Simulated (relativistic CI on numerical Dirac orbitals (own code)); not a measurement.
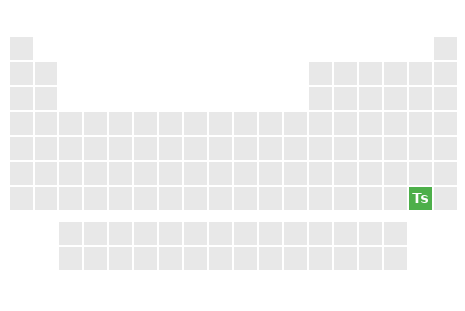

*The place of tennessine in the periodic table.*

# Relativistic CI calculation for Ts

- system: Ts.
- method: Dirac-Coulomb-Breit CI, KLI orbitals optimised for each configuration, model QED (radiative potential, 1s self-energy scaled to tabulated hydrogen-like ionisation energies), numerical settings as typed (relativistic CI on numerical Dirac orbitals, in-house)

Input:
```
atom Ts  Z=117  charge=0  electrons=117
nucleus A=294  rms_radius_fm=6.1289
hamiltonian dirac-coulomb  breit=on  qed=on  c_scale=1
orbitals kli  potential=per-configuration
slater_scale 1
correlation none
mixing on
grid step=0.0125 r_max=323.6
scf mixing=0.4 start=green max_iterations=68 tolerance=2e-08 node_fill=0.05
configurations
  [Rn] 5f14 6d10 7p7
end
```

The run was one of a batch that the task file lists, launched with:
```bash
python <driver script> task.json out
```

The program writes its results to a structured record and prints no log; tables and figures of this report are taken from that record.

Outcome:

| quantity | value |
| --- | --- |
| outcome | refused by the program |
| hardware | 1 CPU thread, shared host |

What went wrong:

The input is odd on purpose: configuration. The program refused the input; the driver noted: configuration [Rn] 5f14 6d10 7p7: a shell holds more than 4l+2 electrons.
